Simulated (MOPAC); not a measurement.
# Energy and gradient calculation of C₂H₄O₂Si

System: C₂H₄O₂Si, SMILES O=C=C(O)[SiH3].
Method: AM1, closed shell (MOPAC 23.2.5).

The geometry comes from this level: GFN2-xTB.

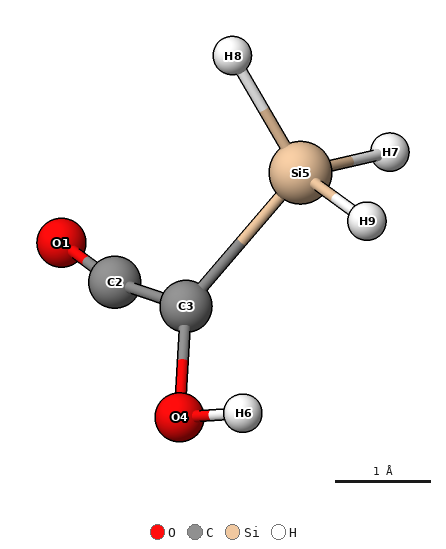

Fig. 1: The input geometry (ball-and-stick view, seen at a tilt; atoms are numbered from 1 in the order of the input). Bond lengths as drawn: C–C 1.30 Å, C–O 1.17 to 1.39 Å, C–Si 1.90 Å, H–O 0.96 Å and H–Si 1.46 to 1.47 Å.

The input (calc.mop)
```
AM1 DISP GRADIENTS BONDS 1SCF AUX(PRECISION=6) THREADS=1
gradient of C2H4O2Si

O 1.020840 1 -1.759410 1 -1.860890 1
C 0.915930 1 -0.785860 1 -1.220150 1
C 0.602000 1 0.182620 1 -0.419130 1
O 1.297560 1 1.384220 1 -0.331090 1
Si -0.904750 1 -0.203130 1 0.667000 1
H 0.861730 1 1.942100 1 0.319800 1
H -2.099060 1 -0.402530 1 -0.151740 1
H -0.659650 1 -1.369040 1 1.512900 1
H -1.034580 1 1.011030 1 1.483310 1
```

Run on 1 thread of AMD EPYC (Zen 3), 192 GiB of memory available, shared host.

Run as:
```bash
mopac calc.mop
```

The program's output
```
MOPAC v23.2.5
AM1 CALCULATION RESULTS

 *  AM1        - The AM1 Hamiltonian to be used
 *  1SCF       - DO 1 SCF AND THEN STOP
 *  THREADS=1  - MULTI-THREADING NOT USED
 *  AUX        - OUTPUT AUXILIARY INFORMATION
 *  GRADIENTS  - ALL GRADIENTS TO BE PRINTED
 *  DISP       - PRINT DISPERSION AND HYDROGEN BOND ENERGIES
 *  BONDS      - FINAL BOND-ORDER MATRIX TO BE PRINTED
AM1 DISP GRADIENTS BONDS 1SCF AUX(PRECISION=6) THREADS=1
 gradient of C2H4O2Si

   ATOM   CHEMICAL          X               Y               Z
  NUMBER   SYMBOL      (ANGSTROMS)     (ANGSTROMS)     (ANGSTROMS)

     1       O          1.02084000  *  -1.75941000  *  -1.86089000  *
     2       C          0.91593000  *  -0.78586000  *  -1.22015000  *
     3       C          0.60200000  *   0.18262000  *  -0.41913000  *
     4       O          1.29756000  *   1.38422000  *  -0.33109000  *
     5      Si         -0.90475000  *  -0.20313000  *   0.66700000  *
     6       H          0.86173000  *   1.94210000  *   0.31980000  *
     7       H         -2.09906000  *  -0.40253000  *  -0.15174000  *
     8       H         -0.65965000  *  -1.36904000  *   1.51290000  *
     9       H         -1.03458000  *   1.01103000  *   1.48331000  *

          CARTESIAN COORDINATES

    NO.       ATOM           X           Y           Z

     1         O          1.0208     -1.7594     -1.8609
     2         C          0.9159     -0.7859     -1.2202
     3         C          0.6020      0.1826     -0.4191
     4         O          1.2976      1.3842     -0.3311
     5        Si         -0.9048     -0.2031      0.6670
     6         H          0.8617      1.9421      0.3198
     7         H         -2.0991     -0.4025     -0.1517
     8         H         -0.6597     -1.3690      1.5129
     9         H         -1.0346      1.0110      1.4833

           Empirical Formula: C2 H4 O2 Si  =     9 atoms

      MOLECULAR POINT GROUP   :   Cs

      RHF CALCULATION, NO. OF DOUBLY OCCUPIED LEVELS = 14

 -------------------------------------------------------------------------------
 AM1 DISP GRADIENTS BONDS 1SCF AUX(PRECISION=6) THREADS=1
 gradient of C2H4O2Si

     1SCF WAS SPECIFIED, SO BFGS WAS NOT USED
     SCF FIELD WAS ACHIEVED

                              AM1 CALCULATION

          FINAL HEAT OF FORMATION =        -37.73011 KCAL/MOL =    -157.86279 KJ/MOL

          TOTAL ENERGY            =     -23839.49395 KCAL/MOL = ELECTRONIC ENERGY + CORE-CORE REPULSION
          ENERGY OF ATOMS         =      23801.76384 KCAL/MOL
                              SUM =        -37.73011 KCAL/MOL
          DISPERSION ENERGY       =          0.00000 KCAL/MOL
                              SUM =        -37.73011 KCAL/MOL = FINAL HEAT OF FORMATION

          TOTAL ENERGY            =      -1033.77830 EV
          ELECTRONIC ENERGY       =      -2915.62247 EV
          CORE-CORE REPULSION     =       1881.84417 EV
          COSMO AREA              =        125.66 SQUARE ANGSTROMS
          COSMO VOLUME            =        114.83 CUBIC ANGSTROMS

          GRADIENT NORM           =        120.18530          =       40.06177 PER ATOM
          IONIZATION POTENTIAL    =          8.891790 EV
          HOMO LUMO ENERGIES (EV) =         -8.892 -0.029
          NO. OF FILLED LEVELS    =         14
          MOLECULAR WEIGHT        =         88.1379         POINT GROUP:  Cs

          MOLECULAR DIMENSIONS (Angstroms)

            Atom       Atom       Distance
            H     9    O     1     4.80456
            O     4    H     8     3.81144
            O     4    H     7     2.27804

          SCF CALCULATIONS        =          1

          WALL-CLOCK TIME         =      0.016 SECONDS
          COMPUTATION TIME        =      0.012 SECONDS

          LARGEST ATOMIC GRADIENTS

          Atom     Label                     Cartesian Gradients           Cartesian Coordinates       |Gradient|
                                           X          Y          Z        X          Y          Z

             3       C                  46.723    -25.168    -55.074    0.60200    0.18262   -0.41913     76.482
             1       O                 -14.232     57.121     44.016    1.02084   -1.75941   -1.86089     73.504
             5      Si                 -26.596    -19.986     12.318   -0.90475   -0.20313    0.66700     35.475
             2       C                  -4.723    -32.278    -13.353    0.91593   -0.78586   -1.22015     35.249
             4       O                 -11.757     11.691     15.956    1.29756    1.38422   -0.33109     23.011
             6       H                   9.279      5.395     -4.344    0.86173    1.94210    0.31980     11.580
             9       H                   2.698      3.774     -0.143   -1.03458    1.01103    1.48331      4.642
             7       H                  -1.580      0.307     -0.804   -2.09906   -0.40253   -0.15174      1.799
             8       H                   0.188     -0.858      1.428   -0.65965   -1.36904    1.51290      1.676

       FINAL  POINT  AND  DERIVATIVES

   PARAMETER     ATOM    TYPE            VALUE        GRADIENT
      1          1  O    CARTESIAN X     1.020840    -14.232395  KCAL/ANGSTROM
      2          1  O    CARTESIAN Y    -1.759410     57.121122  KCAL/ANGSTROM
      3          1  O    CARTESIAN Z    -1.860890     44.016271  KCAL/ANGSTROM
      4          2  C    CARTESIAN X     0.915930     -4.723383  KCAL/ANGSTROM
      5          2  C    CARTESIAN Y    -0.785860    -32.277515  KCAL/ANGSTROM
      6          2  C    CARTESIAN Z    -1.220150    -13.353372  KCAL/ANGSTROM
      7          3  C    CARTESIAN X     0.602000     46.722783  KCAL/ANGSTROM
      8          3  C    CARTESIAN Y     0.182620    -25.168043  KCAL/ANGSTROM
      9          3  C    CARTESIAN Z    -0.419130    -55.073758  KCAL/ANGSTROM
     10          4  O    CARTESIAN X     1.297560    -11.756621  KCAL/ANGSTROM
     11          4  O    CARTESIAN Y     1.384220     11.690861  KCAL/ANGSTROM
     12          4  O    CARTESIAN Z    -0.331090     15.956352  KCAL/ANGSTROM
     13          5 Si    CARTESIAN X    -0.904750    -26.595772  KCAL/ANGSTROM
     14          5 Si    CARTESIAN Y    -0.203130    -19.985602  KCAL/ANGSTROM
     15          5 Si    CARTESIAN Z     0.667000     12.317673  KCAL/ANGSTROM
     16          6  H    CARTESIAN X     0.861730      9.279215  KCAL/ANGSTROM
     17          6  H    CARTESIAN Y     1.942100      5.395495  KCAL/ANGSTROM
     18          6  H    CARTESIAN Z     0.319800     -4.344123  KCAL/ANGSTROM
     19          7  H    CARTESIAN X    -2.099060     -1.579899  KCAL/ANGSTROM
     20          7  H    CARTESIAN Y    -0.402530      0.307360  KCAL/ANGSTROM
     21          7  H    CARTESIAN Z    -0.151740     -0.803550  KCAL/ANGSTROM
     22          8  H    CARTESIAN X    -0.659650      0.187846  KCAL/ANGSTROM
     23          8  H    CARTESIAN Y    -1.369040     -0.857859  KCAL/ANGSTROM
     24          8  H    CARTESIAN Z     1.512900      1.428002  KCAL/ANGSTROM
     25          9  H    CARTESIAN X    -1.034580      2.698226  KCAL/ANGSTROM
     26          9  H    CARTESIAN Y     1.011030      3.774180  KCAL/ANGSTROM
     27          9  H    CARTESIAN Z     1.483310     -0.143494  KCAL/ANGSTROM

   ATOM   CHEMICAL          X               Y               Z
  NUMBER   SYMBOL      (ANGSTROMS)     (ANGSTROMS)     (ANGSTROMS)

     1       O          1.02084000  *  -1.75941000  *  -1.86089000  *
     2       C          0.91593000  *  -0.78586000  *  -1.22015000  *
     3       C          0.60200000  *   0.18262000  *  -0.41913000  *
     4       O          1.29756000  *   1.38422000  *  -0.33109000  *
     5      Si         -0.90475000  *  -0.20313000  *   0.66700000  *
     6       H          0.86173000  *   1.94210000  *   0.31980000  *
     7       H         -2.09906000  *  -0.40253000  *  -0.15174000  *
     8       H         -0.65965000  *  -1.36904000  *   1.51290000  *
     9       H         -1.03458000  *   1.01103000  *   1.48331000  *

                             CARTESIAN COORDINATES

   1    O        1.020840000    -1.759410000    -1.860890000
   2    C        0.915930000    -0.785860000    -1.220150000
   3    C        0.602000000     0.182620000    -0.419130000
   4    O        1.297560000     1.384220000    -0.331090000
   5   Si       -0.904750000    -0.203130000     0.667000000
   6    H        0.861730000     1.942100000     0.319800000
   7    H       -2.099060000    -0.402530000    -0.151740000
   8    H       -0.659650000    -1.369040000     1.512900000
   9    H       -1.034580000     1.011030000     1.483310000

           Empirical Formula: C2 H4 O2 Si  =     9 atoms

      MOLECULAR POINT GROUP   :   Cs

                  EIGENVALUES
 -41.07106 -38.17747 -30.65487 -20.77291 -19.24007 -17.24727 -17.00433 -16.00644
 -15.65970 -14.14902 -12.72427 -12.70525 -12.26410  -8.89179  -0.02924   0.76412
   0.91944   1.29340   1.56865   1.59372   2.64761   4.16147   5.95333   6.34128

              NET ATOMIC CHARGES AND DIPOLE CONTRIBUTIONS

  ATOM NO.   TYPE          CHARGE      No. of ELECS.   s-Pop       p-Pop
    1          O          -0.139609        6.1396     1.89590     4.24371
    2          C           0.250304        3.7497     1.22870     2.52100
    3          C          -0.457651        4.4577     1.23442     3.22323
    4          O          -0.225182        6.2252     1.86070     4.36448
    5         Si           0.868021        3.1320     0.83911     2.29287
    6          H           0.214457        0.7855     0.78554
    7          H          -0.168987        1.1690     1.16899
    8          H          -0.168938        1.1689     1.16894
    9          H          -0.172415        1.1724     1.17241
 DIPOLE           X         Y         Z       TOTAL
 POINT-CHG.    -2.099     0.090     1.838     2.791
 HYBRID         0.340     0.369    -0.091     0.510
 SUM           -1.758     0.459     1.746     2.520

          ATOMIC ORBITAL ELECTRON POPULATIONS

     Atom    s        px        py        pz
    1  O   1.89590   1.51472   1.24766   1.48134
    2  C   1.22870   0.77414   0.87364   0.87321
    3  C   1.23442   1.14974   0.92372   1.14976
    4  O   1.86070   1.50349   1.22912   1.63187
    5 Si   0.83911   0.71649   0.81630   0.76008
    6  H   0.78554
    7  H   1.16899
    8  H   1.16894
    9  H   1.17241

          BONDING CONTRIBUTION OF EACH M.O.

  1.0929  0.9908  1.4328  1.2158  1.8202  1.5618  1.0985  1.6461  1.7666  0.5414
  1.6893  1.9139  1.7085  1.0592 -1.6992 -1.9023 -2.1711 -1.9397 -2.1515 -1.9614
 -2.0262 -1.9158 -1.8812 -1.8895

            (VALENCIES)   BOND ORDERS

     1  O     (2.299)     2  C 2.036     3  C 0.203     4  O 0.031     5 Si 0.023

     2  C     (3.823)     1  O 2.036     3  C 1.678     4  O 0.059     5 Si 0.028     6  H 0.011

     3  C     (3.722)     2  C 1.678     4  O 1.010     5 Si 0.827     1  O 0.203

     4  O     (2.052)     3  C 1.010     6  H 0.937     2  C 0.059     1  O 0.031     5 Si 0.010

     5 Si     (3.774)     9  H 0.962     7  H 0.960     8  H 0.960     3  C 0.827     2  C 0.028     1  O 0.023
                          4  O 0.010

     6  H     (0.954)     4  O 0.937     2  C 0.011

     7  H     (0.971)     5 Si 0.960

     8  H     (0.971)     5 Si 0.960

     9  H     (0.970)     5 Si 0.962

 *                    *
 * JOB ENDED NORMALLY *
 *                    *

 TOTAL JOB TIME:             0.03 SECONDS

 == MOPAC DONE ==
```

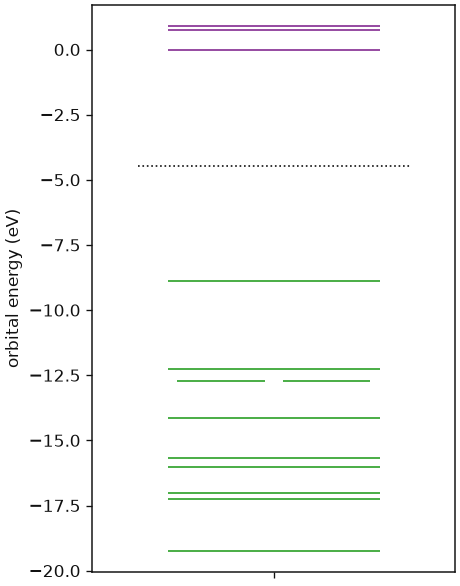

Fig. 2: Orbital energies near the frontier; the dotted line parts filled from empty levels, and levels within 0.02 eV of each other stand side by side. Highest filled −8.89 eV, lowest empty −0.03 eV, 8.86 eV apart.

Results in brief

| quantity | value |
| --- | --- |
| outcome | converged |
| total energy | −37.990652 hartree |
| dispersion energy | 0.000000 hartree |
| heat of formation | −37.73 kcal/mol |
| basis functions | 24 |
| largest force | 3.317 eV/Å |
| HOMO | −8.89 eV |
| LUMO | −0.03 eV |
| dipole moment | 2.52 D |
| peak memory | 0.073 GiB |

Remarks

MOPAC's energies along a path are heats of formation.
